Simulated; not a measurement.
**As2Se: from a guess to a relaxed structure**

Aim: relax a trial structure of As2Se and see where it ends.

Method: DFT PBE, scalar-relativistic, plane waves, PAW.

1 further run of the same task is left out (it didn't finish).

## 1. The starting structure

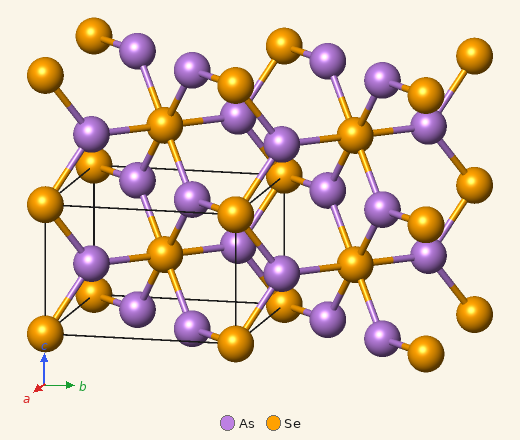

The starting structure, seen slightly off an axis (arsenic purple, selenium orange). 1×2×2 cells are drawn. Atoms on the faces are drawn again on the opposite ones.

Coordinates:

```cif
data_structure
_symmetry_space_group_name_H-M 'P 1'
_symmetry_Int_Tables_number 1
_cell_length_a 5.6769
_cell_length_b 5.6769
_cell_length_c 3.8179
_cell_angle_alpha 90.000
_cell_angle_beta 90.000
_cell_angle_gamma 90.000
_cell_volume 123.04
loop_
_atom_site_label
_atom_site_type_symbol
_atom_site_fract_x
_atom_site_fract_y
_atom_site_fract_z
_atom_site_occupancy
As1 As 0.30710 0.30710 0.00000 1
As2 As 0.19290 0.80710 0.50000 1
As3 As 0.69290 0.69290 0.00000 1
As4 As 0.80710 0.19290 0.50000 1
Se1 Se 0.00000 0.00000 0.00000 1
Se2 Se 0.50000 0.50000 0.50000 1
```

Recipe of the guess: species swapped into a database cell of SnO2 (P4_2/mnm, No. 136), with Se on the Sn sites and As on the O sites. Its size is a rough estimate.

## 2. The guess as it stands, on a coarse mesh

input.yaml

```yaml
crystal:
  lattice:
    - [5.67686938, 0.0, 0.0]
    - [0.0, 5.67686938, 0.0]
    - [0.0, 0.0, 3.81792845]
  atoms:
    - { symbol: As, position: [0.3071, 0.3071, 0.0] }
    - { symbol: As, position: [0.1929, 0.8071, 0.5] }
    - { symbol: As, position: [0.6929, 0.6929, 0.0] }
    - { symbol: As, position: [0.8071, 0.1929, 0.5] }
    - { symbol: Se, position: [0.0, 0.0, 0.0] }
    - { symbol: Se, position: [0.5, 0.5, 0.5] }
basis:
  ecutwfc: 420
kpoints:
  mp_grid: { grid: [4, 4, 4] }
hamiltonian:
  xc: pbe
scf:
  occupations: { method: gaussian, width: 0.1 }
  lower_state_search: "off"
output:
  forces: true
  stress: true
  eigenvalues: true
```

Started as:

```bash
$ dft run input.yaml --threads 1 --pin off --max-ram 2560MiB --backend cpu --events-out ev --progress --plain --runs-dir out
```

Log, cut to the lines that bear on the results:

```text
[...]
SCF converged after 8 iterations
Free energy (F): -30356.369082 eV
[...]
E sigma→0 (E₀):  -30356.354040 eV
Entropy (-TS):   -0.030084 eV (-5.014 meV/atom)
Fermi energy:    11.219403 eV
[...]
--- Forces (eV/Å), atoms counted from 1 ---
  atom   1  As    -0.53657494    -0.53657494     0.00000000
  atom   2  As     0.53657494    -0.53657494     0.00000000
  atom   3  As     0.53657494     0.53657494    -0.00000000
  atom   4  As    -0.53657494     0.53657494    -0.00000000
  atom   5  Se    -0.00000000    -0.00000000    -0.00000000
  atom   6  Se    -0.00000000     0.00000000    -0.00000000
[...]
--- Stress (GPa, compression-positive) ---
       15.575193       0.000000       0.000000
        0.000000      15.575193      -0.000000
        0.000000      -0.000000      24.427419
  P = ⅓ Tr σ = 18.5259 GPa (185.259 kbar)
--- Band table (eV; the first three rows and the last of 18) ---
[...]
```

It took 16 s on 1 thread of Intel Xeon at 2.50GHz (Skylake/Cascade Lake), shared host; peak memory 0.44 GiB.

The probe gives pressure 18.5 GPa, largest force 0.76 eV/Å, gap on this mesh none (metal). A guess like this is first relaxed loosely on the coarse mesh.

(Part 1 of 4 ends here.)
